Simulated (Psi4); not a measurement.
**Interaction calculation, with input and output: BHOF$_{3}$ (charge −1) (part 1 of 3)**

BHOF$_{3}$, charge −1, computed with SAPT(DFT)/heavy-aug-cc-pVDZ, RHF (Psi4 1.11).

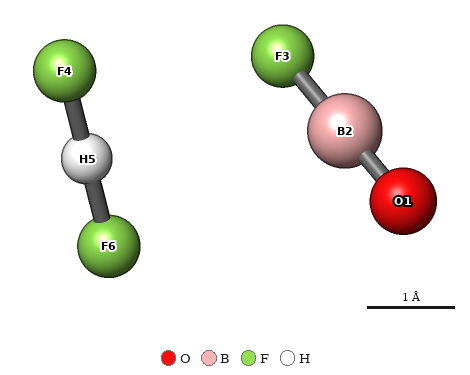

**Figure 1.** The structure as given in the input (ball-and-stick view, seen on its broad side; atoms are numbered from 1 in the order of the input). Bond lengths as drawn: B–F 1.28 Å, B–O 1.21 Å and F–H 1.14 Å.

**Input file (input.in)**
```
memory 1.6 GB

molecule {
  0 1
  O      0.983100    -0.565130     0.479900
  B      0.020300    -0.011630     0.009900
  F     -1.003400     0.576770    -0.489800
  --
  -1 1
  F     -3.142100    -1.360550     0.095310
  H     -2.335880    -1.849600    -0.550940
  F     -1.529660    -2.338650    -1.197200
  symmetry c1
  no_reorient
  no_com
}

set {
  basis heavy-aug-cc-pVDZ
  reference rhf
  scf_type df
  sapt_dft_functional pbe0
  sapt_dft_grac_shift_a 0.1
  sapt_dft_grac_shift_b 0.136
}

result, w = energy("sapt(dft)", return_wfn=True)
```

Run on 1 thread of AMD EPYC (Zen 5), 24 GiB of memory available, shared host.

Run as:
```bash
psi4 input.in input.out -n 1
```

**Output**
```
Psi4 1.11 release

         ---------------------------------------------------------
                            SAPT(DFT) Procedure

         ---------------------------------------------------------

Warning! The default value of SAPT_DFT_EXCH_DISP_SCALE_SCHEME has changed from DISP to FIXED. Please be careful comparing results with earlier versions.

  ==> Algorithm <==

   SAPT DFT Functional             PBE0
   Monomer A GRAC Shift        0.100000
   Monomer B GRAC Shift        0.136000
   Delta HF                        True
   JK Algorithm                      DF

   Required computations:
     HF   (Dimer)
     HF   (Monomer A)
     HF   (Monomer B)
     DFT  (Monomer A)
     DFT  (Monomer B)

   => Loading Basis Set <=

    Name: HEAVY-AUG-CC-PVDZ
    Role: ORBITAL
    Keyword: BASIS

         ---------------------------------------------------------
                         SAPT(DFT): delta HF Dimer
         ---------------------------------------------------------
                                   SCF
                              RHF Reference
                        1 Threads,   1525 MiB Core
         ---------------------------------------------------------

  ==> Geometry <==

    Molecular point group: c1
    Full point group: C1

    Geometry (in Angstrom), charge = -1, multiplicity = 1:

       Center              X                  Y                   Z               Mass
    ------------   -----------------  -----------------  -----------------  -----------------
         O            0.983100000000    -0.565130000000     0.479900000000    15.994914619570
         B            0.020300000000    -0.011630000000     0.009900000000    11.009305360000
         F           -1.003400000000     0.576770000000    -0.489800000000    18.998403162730
         F           -3.142100000000    -1.360550000000     0.095310000000    18.998403162730
         H           -2.335880000000    -1.849600000000    -0.550940000000     1.007825032230
         F           -1.529660000000    -2.338650000000    -1.197200000000    18.998403162730

  Running in c1 symmetry.

  Rotational constants: A =      0.18493  B =      0.04287  C =      0.03834 [cm^-1]
  Rotational constants: A =   5544.11483  B =   1285.32153  C =   1149.41796 [MHz]
  Nuclear repulsion =  145.533204919244326

  Charge       = -1
  Multiplicity = 1
  Electrons    = 42
  Nalpha       = 21
  Nbeta        = 21

  ==> Algorithm <==

  SCF Algorithm Type is DF.
  DIIS enabled.
  MOM disabled.
  Fractional occupation disabled.
  Guess Type is SAD.
  Energy threshold   = 1.00e-08
  Density threshold  = 1.00e-08
  Integral threshold = 1.00e-12

  ==> Primary Basis <==

  Basis Set: HEAVY-AUG-CC-PVDZ
    Blend: HEAVY-AUG-CC-PVDZ
    Number of shells: 48
    Number of basis functions: 120
    Number of Cartesian functions: 130
    Spherical Harmonics?: true
    Max angular momentum: 2

   => Loading Basis Set <=

    Name: (HEAVY-AUG-CC-PVDZ AUX)
    Role: JKFIT
    Keyword: DF_BASIS_SCF

  ==> Integral Setup <==

  DFHelper Memory: AOs need 0.052 GiB; user supplied 1.118 GiB.
  SCF_SUBTYPE=INCORE selected. In-core MEM_DF algorithm will be used.
  Using in-core AOs.

  ==> MemDFJK: Density-Fitted J/K Matrices <==

    J tasked:                   Yes
    K tasked:                   Yes
    wK tasked:                   No
    Memory [MiB]:              1144
    Algorithm:                 Core
    Schwarz Cutoff:           1E-12
    Mask sparsity (%):       1.6250
    Fitting Condition:        1E-10

   => Auxiliary Basis Set <=

  Basis Set: (HEAVY-AUG-CC-PVDZ AUX)
    Blend: HEAVY-AUG-CC-PVDZ-JKFIT
    Number of shells: 149
    Number of basis functions: 453
    Number of Cartesian functions: 530
    Spherical Harmonics?: true
    Max angular momentum: 3

  Minimum eigenvalue in the overlap matrix is 3.3563011438E-04.
  Reciprocal condition number of the overlap matrix is 5.3960183379E-05.
    Using symmetric orthogonalization.

  ==> Pre-Iterations <==

  SCF Guess: Superposition of Atomic Densities via on-the-fly atomic UHF (no occupation information).

   -------------------------
    Irrep   Nso     Nmo
   -------------------------
     A        120     120
   -------------------------
    Total     120     120
   -------------------------

  ==> Iterations <==

                           Total Energy        Delta E     RMS |[F,P]|

   @DF-RHF iter SAD:  -396.63078455070342   -3.96631e+02   0.00000e+00
   @DF-RHF iter   1:  -398.41046164898034   -1.77968e+00   6.53531e-03 ADIIS/DIIS
   @DF-RHF iter   2:  -398.51516277565770   -1.04701e-01   4.99300e-03 ADIIS/DIIS
   @DF-RHF iter   3:  -398.63583015527252   -1.20667e-01   3.91030e-04 ADIIS/DIIS
   @DF-RHF iter   4:  -398.63665059562379   -8.20440e-04   1.49559e-04 ADIIS/DIIS
   @DF-RHF iter   5:  -398.63680236336768   -1.51768e-04   2.24871e-05 DIIS
   @DF-RHF iter   6:  -398.63680979558211   -7.43221e-06   6.40666e-06 DIIS
   @DF-RHF iter   7:  -398.63681052554119   -7.29959e-07   1.45304e-06 DIIS
   @DF-RHF iter   8:  -398.63681056241501   -3.68738e-08   4.12824e-07 DIIS
   @DF-RHF iter   9:  -398.63681056474491   -2.32990e-09   1.77740e-07 DIIS
   @DF-RHF iter  10:  -398.63681056509455   -3.49644e-10   5.31593e-08 DIIS
   @DF-RHF iter  11:  -398.63681056516373   -6.91784e-11   1.98203e-08 DIIS
   @DF-RHF iter  12:  -398.63681056517441   -1.06866e-11   9.43132e-09 DIIS
  Energy and wave function converged.

  ==> Post-Iterations <==

    Orbital Energies [Eh]
    ---------------------

    Doubly Occupied:

       1A    -26.243048     2A    -25.991152     3A    -25.987526
       4A    -20.427775     5A     -7.588092     6A     -1.553115
       7A     -1.283203     8A     -1.237114     9A     -1.200877
      10A     -0.697118    11A     -0.606535    12A     -0.605908
      13A     -0.497539    14A     -0.488529    15A     -0.382268
      16A     -0.381859    17A     -0.351016    18A     -0.350360
      19A     -0.325122    20A     -0.324318    21A     -0.304266

    Virtual:

      22A      0.139022    23A      0.163250    24A      0.167190
      25A      0.200991    26A      0.294150    27A      0.334575
      28A      0.338156    29A      0.348398    30A      0.354954
      31A      0.360021    32A      0.371476    33A      0.396138
      34A      0.408106    35A      0.418699    36A      0.435198
      37A      0.451895    38A      0.471824    39A      0.479458
      40A      0.494298    41A      0.504849    42A      0.527267
      43A      0.559049    44A      0.584182    45A      0.654526
      46A      0.665751    47A      0.685950    48A      0.703527
      49A      0.709187    50A      0.755790    51A      0.800151
      52A      0.815576    53A      0.833946    54A      0.999418
      55A      1.118259    56A      1.130765    57A      1.155926
      58A      1.252143    59A      1.256279    60A      1.269782
      61A      1.278801    62A      1.287588    63A      1.378602
      64A      1.428368    65A      1.464251    66A      1.566178
      67A      1.591120    68A      1.610409    69A      1.618591
      70A      1.650626    71A      1.667890    72A      1.701876
      73A      1.716410    74A      1.760281    75A      1.769950
      76A      1.788025    77A      1.804113    78A      1.812429
      79A      1.894462    80A      1.909828    81A      1.921368
      82A      1.941778    83A      1.980804    84A      2.005497
      85A      2.016590    86A      2.060265    87A      2.203954
      88A      2.268550    89A      2.449509    90A      2.474321
      91A      2.499743    92A      2.504910    93A      2.576771
      94A      2.707183    95A      2.736418    96A      2.769273
      97A      3.335957    98A      3.519326    99A      3.777695
     100A      3.780871   101A      3.819302   102A      3.829545
     103A      3.927806   104A      4.152375   105A      4.685246
     106A      4.967883   107A      4.972672   108A      5.109680
     109A      5.123117   110A      5.137188   111A      5.143473
     112A      5.184345   113A      5.195824   114A      5.219773
     115A      5.246339   116A      5.267391   117A      5.270785
     118A      5.281535   119A      5.405609   120A      5.692863

    Final Occupation by Irrep:
              A
    DOCC [    21 ]
    NA   [    21 ]
    NB   [    21 ]

  @DF-RHF Final Energy:  -398.63681056517441

   => Energetics <=

    Nuclear Repulsion Energy =            145.5332049192443264
    One-Electron Energy =                -854.6865509117013744
    Two-Electron Energy =                 310.5165354272826335
    Total Energy =                       -398.6368105651744145

Computation Completed

Properties will be evaluated at   0.000000,   0.000000,   0.000000 [a0]

Properties computed using the SCF density matrix

 Multipole Moments:

 ------------------------------------------------------------------------------------
     Multipole            Electronic (a.u.)      Nuclear  (a.u.)        Total (a.u.)
 ------------------------------------------------------------------------------------

 L = 1.  Multiply by 2.5417464519 to convert [e a0] to [Debye]
 Dipole X            :         89.2734000          -85.8805313            3.3928688
 Dipole Y            :         69.0101943          -65.2534903            3.7567040
 Dipole Z            :         21.3368779          -20.7632713            0.5736066
 Magnitude           :                                                    5.0944487

 ------------------------------------------------------------------------------------

	total time  =          1 seconds =       0.02 minutes

   => Loading Basis Set <=

    Name: HEAVY-AUG-CC-PVDZ
    Role: ORBITAL
    Keyword: BASIS

         ---------------------------------------------------------
                       SAPT(DFT): delta HF Monomer A
         ---------------------------------------------------------
                                   SCF
                              RHF Reference
                        1 Threads,   1525 MiB Core
         ---------------------------------------------------------

  ==> Geometry <==

    Molecular point group: c1
    Full point group: C1

    Geometry (in Angstrom), charge = 0, multiplicity = 1:

       Center              X                  Y                   Z               Mass
    ------------   -----------------  -----------------  -----------------  -----------------
         O            0.983100000000    -0.565130000000     0.479900000000    15.994914619570
         B            0.020300000000    -0.011630000000     0.009900000000    11.009305360000
         F           -1.003400000000     0.576770000000    -0.489800000000    18.998403162730
      Gh(F)          -3.142100000000    -1.360550000000     0.095310000000    18.998403162730
      Gh(H)          -2.335880000000    -1.849600000000    -0.550940000000     1.007825032230
      Gh(F)          -1.529660000000    -2.338650000000    -1.197200000000    18.998403162730

  Running in c1 symmetry.

  Rotational constants: A =      0.18493  B =      0.04287  C =      0.03834 [cm^-1]
  Rotational constants: A =   5544.11483  B =   1285.32153  C =   1149.41796 [MHz]
  Nuclear repulsion =   51.438950129702292

  Charge       = 0
  Multiplicity = 1
  Electrons    = 22
  Nalpha       = 11
  Nbeta        = 11

   => Loading Basis Set <=

    Name: (HEAVY-AUG-CC-PVDZ AUX)
    Role: JKFIT
    Keyword: DF_BASIS_SCF

  Using user-supplied JK object.

Re-using passed JK object instead of rebuilding
  ==> Integral Setup <==

  Minimum eigenvalue in the overlap matrix is 3.3563011438E-04.
  Reciprocal condition number of the overlap matrix is 5.3960183379E-05.
    Using symmetric orthogonalization.

  ==> Iterations <==

                           Total Energy        Delta E     RMS |[F,P]|

   @DF-RHF iter SAD:  -198.00143212358142   -1.98001e+02   0.00000e+00
   @DF-RHF iter   1:  -198.95661966110563   -9.55188e-01   5.01164e-03 ADIIS/DIIS
   @DF-RHF iter   2:  -199.00134588097359   -4.47262e-02   4.24604e-03 ADIIS/DIIS
   @DF-RHF iter   3:  -199.09611149460375   -9.47656e-02   2.48690e-04 ADIIS/DIIS
   @DF-RHF iter   4:  -199.09649348869974   -3.81994e-04   1.20179e-04 ADIIS/DIIS
   @DF-RHF iter   5:  -199.09657500423793   -8.15155e-05   1.95044e-05 DIIS
   @DF-RHF iter   6:  -199.09658134843187   -6.34419e-06   4.75140e-06 DIIS
   @DF-RHF iter   7:  -199.09658178715586   -4.38724e-07   1.01289e-06 DIIS
   @DF-RHF iter   8:  -199.09658180069408   -1.35382e-08   2.35237e-07 DIIS
   @DF-RHF iter   9:  -199.09658180159073   -8.96648e-10   4.27839e-08 DIIS
   @DF-RHF iter  10:  -199.09658180162916   -3.84262e-11   7.78449e-09 DIIS
  Energy and wave function converged.

  ==> Post-Iterations <==

    Final Occupation by Irrep:
              A
    DOCC [    11 ]
    NA   [    11 ]
    NB   [    11 ]

  @DF-RHF Final Energy:  -199.09658180162916

   => Energetics <=

    Nuclear Repulsion Energy =             51.4389501297022917
    One-Electron Energy =                -377.3268306882732190
    Two-Electron Energy =                 126.7912987569417851
    Total Energy =                       -199.0965818016291564

Computation Completed
```

Time and hardware: the Psi4 run behind this (6 atoms in its input) took 26 s on one thread of AMD EPYC 9B45 (Zen 5). The machine was shared with other jobs, which can slow a run.
